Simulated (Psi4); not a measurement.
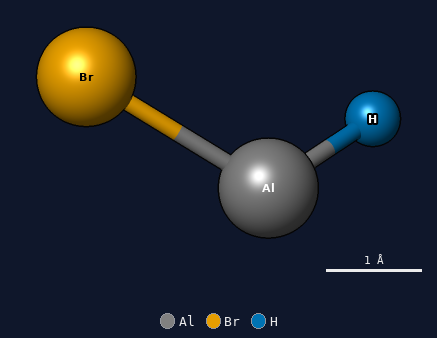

**Figure 1.** The structure as given in the input (ball-and-stick view, seen at a tilt). Sticks mark near contacts. Bond lengths as drawn: Al–Br 2.28 Å and Al–H 1.60 Å.

## AlHBr: single-point calculation

- system: AlHBr, multiplicity 2
- method: SCAN/def2-TZVP, UKS (Psi4 1.11)

The geometry comes from this level: PBE0-D4/def2-TZVP.

## Input (calc.dat)
```
memory 1.6 GB

molecule molecule1 {
  0 2
  Al    -0.296700    -0.628000    -0.239100
  Br     1.584500     0.008600     0.871100
  H     -1.298900     0.554600    -0.645300
  symmetry c1
}

set globals {
  basis                def2-TZVP
  reference            uks
  puream               true
  scf_type             pk
  dft_radial_points    250
  dft_spherical_points 1202
  maxiter              150
}

e = energy("scan")
```

Run as:
```bash
psi4 -i calc.dat -o calc.out -n 1
```

## Log
```
Psi4 1.11 release

   => Loading Basis Set <=

    Name: DEF2-TZVP
    Role: ORBITAL
    Keyword: BASIS

         ---------------------------------------------------------
                                   SCF
                              UKS Reference
                        1 Threads,   1525 MiB Core
         ---------------------------------------------------------

  ==> Geometry <==

    Molecular point group: c1
    Full point group: Cs

    Geometry (in Angstrom), charge = 0, multiplicity = 2:

       Center              X                  Y                   Z               Mass
    ------------   -----------------  -----------------  -----------------  -----------------
         AL          -1.601575801733    -0.483812590773    -0.000000000000    26.981538530000
         BR           0.581734145582     0.156401993531     0.000000000000    78.918337600000
         H           -2.675576022680     0.705502155375    -0.000000000000     1.007825032230

  Running in c1 symmetry.

  Rotational constants: A =      8.55735  B =      0.15338  C =      0.15068 [cm^-1]
  Rotational constants: A = 256542.79389  B =   4598.17805  C =   4517.21319 [MHz]
  Nuclear repulsion =  115.724118745442127

  Charge       = 0
  Multiplicity = 2
  Electrons    = 49
  Nalpha       = 25
  Nbeta        = 24

  ==> Algorithm <==

  SCF Algorithm Type is PK.
  DIIS enabled.
  MOM disabled.
  Fractional occupation disabled.
  Guess Type is SAD.
  Energy threshold   = 1.00e-06
  Density threshold  = 1.00e-06
  Integral threshold = 1.00e-12

  ==> Primary Basis <==

  Basis Set: DEF2-TZVP
    Blend: DEF2-TZVP
    Number of shells: 33
    Number of basis functions: 91
    Number of Cartesian functions: 103
    Spherical Harmonics?: true
    Max angular momentum: 3

  ==> DFT Potential <==

   => LibXC <=

    Version 7.1.2

   => Composite Functional: SCAN <=

    Deriv               =              1
    GGA                 =           TRUE
    Meta                =           TRUE

    Exchange Hybrid     =          FALSE
    MP2 Hybrid          =          FALSE

   => Exchange Functionals <=

    1.0000   XC_MGGA_X_SCAN

   => Correlation Functionals <=

    1.0000   XC_MGGA_C_SCAN

   => LibXC Density Thresholds  <==

    XC_MGGA_C_SCAN:  1.00E-15
    XC_MGGA_X_SCAN:  1.00E-15

   => Molecular Quadrature <=

    Radial Scheme          =       TREUTLER
    Pruning Scheme         =           NONE
    Nuclear Scheme         =       TREUTLER

    Blocking Scheme        =         OCTREE
    BS radius alpha        =              1
    Pruning alpha          =              1
    Radial Points          =            250
    Spherical Points       =           1202
    Total Points           =         844286
    Total Blocks           =           5789
    Max Points             =            256
    Max Functions          =             91
    Weights Tolerance      =       1.00E-15

  ==> Integral Setup <==

  Using in-core PK algorithm.
   Calculation information:
      Number of atoms:                   3
      Number of AO shells:              33
      Number of primitives:             72
      Number of atomic orbitals:       103
      Number of basis functions:        91

      Integral cutoff                 1.00e-12
      Number of threads:                 1

  Performing in-core PK
  Using 17526782 doubles for integral storage.
  We computed 140005 shell quartets total.
  Whereas there are 157641 unique shell quartets.

  ==> DiskJK: Disk-Based J/K Matrices <==

    J tasked:                  Yes
    K tasked:                   No
    wK tasked:                  No
    Memory [MiB]:              523
    Schwarz Cutoff:          1E-12

  Cached 14.3% of DFT collocation blocks in 0.570 [GiB].

  Minimum eigenvalue in the overlap matrix is 9.3973236607E-03.
  Reciprocal condition number of the overlap matrix is 2.3054324465E-03.
    Using symmetric orthogonalization.

  ==> Pre-Iterations <==

  SCF Guess: Superposition of Atomic Densities via on-the-fly atomic UHF (no occupation information).

   -------------------------
    Irrep   Nso     Nmo
   -------------------------
     A         91      91
   -------------------------
    Total      91      91
   -------------------------

  ==> Iterations <==

                        Total Energy        Delta E     RMS |[F,P]|

   @UKS iter SAD: -2815.73767115228202   -2.81574e+03   0.00000e+00
   @UKS iter   1: -2817.01246027190564   -1.27479e+00   1.78211e-02 DIIS/ADIIS
   @UKS iter   2: -2816.58259366193897    4.29867e-01   2.09410e-02 DIIS/ADIIS
   @UKS iter   3: -2817.36717513378153   -7.84581e-01   2.83583e-03 DIIS/ADIIS
   @UKS iter   4: -2817.41727770024909   -5.01026e-02   1.02449e-03 DIIS/ADIIS
   @UKS iter   5: -2817.42194031064582   -4.66261e-03   2.94295e-04 DIIS/ADIIS
   @UKS iter   6: -2817.42239286969834   -4.52559e-04   3.16385e-05 DIIS
   @UKS iter   7: -2817.42240111648061   -8.24678e-06   1.05103e-05 DIIS
   @UKS iter   8: -2817.42240212320348   -1.00672e-06   3.64237e-06 DIIS
   @UKS iter   9: -2817.42240224687566   -1.23672e-07   1.25965e-06 DIIS
   @UKS iter  10: -2817.42240225908563   -1.22100e-08   4.02814e-07 DIIS
  Energy and wave function converged.

  ==> Post-Iterations <==

   Electrons on quadrature grid:
      Nalpha   =   24.9999999865 ; deviation = -1.348e-08
      Nbeta    =   23.9999999864 ; deviation = -1.357e-08
      Ntotal   =   48.9999999729 ; deviation = -2.705e-08

   @Spin Contamination Metric:   4.464323141E-03
   @S^2 Expected:                7.500000000E-01
   @S^2 Observed:                7.544643231E-01
   @S   Expected:                5.000000000E-01
   @S   Observed:                5.000000000E-01

    Orbital Energies [Eh]
    ---------------------

    Alpha Occupied:

       1A   -482.210473     2A    -62.325044     3A    -56.089433
       4A    -56.088283     5A    -56.087929     6A    -55.797643
       7A     -8.634357     8A     -6.428715     9A     -6.425073
      10A     -6.423877    11A     -4.108383    12A     -2.648502
      13A     -2.644747    14A     -2.641017    15A     -2.523376
      16A     -2.522409    17A     -2.521598    18A     -2.518762
      19A     -2.518711    20A     -0.732325    21A     -0.396810
      22A     -0.321273    23A     -0.290286    24A     -0.286481
      25A     -0.198078

    Alpha Virtual:

      26A     -0.100835    27A     -0.010884    28A      0.034554
      29A      0.097764    30A      0.112209    31A      0.124342
      32A      0.138830    33A      0.155435    34A      0.162299
      35A      0.185474    36A      0.199482    37A      0.245024
      38A      0.285829    39A      0.286556    40A      0.310263
      41A      0.335257    42A      0.359196    43A      0.439620
      44A      0.453430    45A      0.455015    46A      0.469368
      47A      0.686046    48A      0.698449    49A      0.705165
      50A      0.712863    51A      0.718696    52A      0.742470
      53A      0.771978    54A      0.815610    55A      0.845316
      56A      0.877045    57A      0.924935    58A      0.931513
      59A      0.989761    60A      1.377272    61A      1.380439
      62A      1.406392    63A      1.423320    64A      1.492200
      65A      1.543012    66A      1.546221    67A      1.589996
      68A      1.594000    69A      1.640852    70A      1.644332
      71A      1.647617    72A      1.698012    73A      1.742563
      74A      1.830590    75A      1.919433    76A      1.995022
      77A      2.023975    78A      2.027957    79A      2.123883
      80A      2.294999    81A      2.705657    82A      4.073131
      83A      4.078251    84A      4.140495    85A      4.144412
      86A      4.232428    87A      7.001281    88A      7.442234
      89A      9.155377    90A      9.198094    91A      9.361318

    Beta Occupied:

       1A   -482.210183     2A    -62.324964     3A    -56.089028
       4A    -56.088196     5A    -56.087702     6A    -55.794824
       7A     -8.634044     8A     -6.428087     9A     -6.424910
      10A     -6.423488    11A     -4.106219    12A     -2.645805
      13A     -2.640066    14A     -2.637101    15A     -2.522633
      16A     -2.521855    17A     -2.520795    18A     -2.518449
      19A     -2.518359    20A     -0.728998    21A     -0.381483
      22A     -0.309397    23A     -0.289014    24A     -0.280498

    Beta Virtual:

      25A     -0.114430    26A     -0.069589    27A      0.010290
      28A      0.065403    29A      0.112671    30A      0.134488
      31A      0.153144    32A      0.162274    33A      0.176570
      34A      0.185380    35A      0.212503    36A      0.221177
      37A      0.275205    38A      0.295185    39A      0.295424
      40A      0.319725    41A      0.359357    42A      0.387448
      43A      0.460239    44A      0.471095    45A      0.480522
      46A      0.488017    47A      0.717013    48A      0.733024
      49A      0.735990    50A      0.744870    51A      0.763516
      52A      0.777959    53A      0.801108    54A      0.849450
      55A      0.865435    56A      0.903385    57A      0.958214
      58A      0.961342    59A      1.010103    60A      1.382630
      61A      1.384558    62A      1.421343    63A      1.431171
      64A      1.503220    65A      1.546881    66A      1.549282
      67A      1.600300    68A      1.601714    69A      1.647630
      70A      1.648317    71A      1.655203    72A      1.712247
      73A      1.755287    74A      1.856108    75A      1.942757
      76A      2.010637    77A      2.036156    78A      2.052036
      79A      2.158522    80A      2.323976    81A      2.747152
      82A      4.077108    83A      4.082599    84A      4.146219
      85A      4.152719    86A      4.236915    87A      7.006248
      88A      7.445058    89A      9.162742    90A      9.210359
      91A      9.372233

    Final Occupation by Irrep:
              A
    DOCC [    24 ]
    SOCC [     1 ]
    NA   [    25 ]
    NB   [    24 ]

  @UKS Final Energy: -2817.42240225908563

   => Energetics <=

    Nuclear Repulsion Energy =            115.7241187454421265
    One-Electron Energy =               -4151.3260509514502701
    Two-Electron Energy =                1328.7678554854082904
    DFT Exchange-Correlation Energy =    -110.5883255384858046
    Empirical Dispersion Energy =           0.0000000000000000
    VV10 Nonlocal Energy =                  0.0000000000000000
    Total Energy =                      -2817.4224022590856293

  UHF NO Occupations:
  HONO-2 :   23  A 1.9997031
  HONO-1 :   24  A 1.9983582
  HONO-0 :   25  A 1.0000000
  LUNO+0 :   26  A 0.0016418
  LUNO+1 :   27  A 0.0002969
  LUNO+2 :   28  A 0.0002521
  LUNO+3 :   29  A 0.0000237

Computation Completed

Properties will be evaluated at   0.000000,   0.000000,   0.000000 [a0]

Properties computed using the SCF density matrix

 Multipole Moments:

 ------------------------------------------------------------------------------------
     Multipole            Electronic (a.u.)      Nuclear  (a.u.)        Total (a.u.)
 ------------------------------------------------------------------------------------

 L = 1.  Multiply by 2.5417464519 to convert [e a0] to [Debye]
 Dipole X            :          5.4343953           -5.9249837           -0.4905884
 Dipole Y            :         -0.0816645           -0.2078543           -0.2895188
 Dipole Z            :          0.0000000           -0.0000000            0.0000000
 Magnitude           :                                                    0.5696474

 ------------------------------------------------------------------------------------

	total time  =         59 seconds =       0.98 minutes

    Psi4 run time: 0:00:58.70
```

## Key numbers

```json
{"quantity": "outcome", "value": "converged"}
{"quantity": "total energy", "value": "−2817.422402 hartree"}
{"quantity": "basis functions", "value": "91"}
{"quantity": "⟨S²⟩", "value": "0.754"}
{"quantity": "dipole moment", "value": "1.45 D"}
{"quantity": "hardware", "value": "1 thread of AMD EPYC (Zen 5), 24 GiB of memory available, shared host"}
{"quantity": "wall time", "value": "59 s"}
{"quantity": "peak memory", "value": "1 GiB"}
```
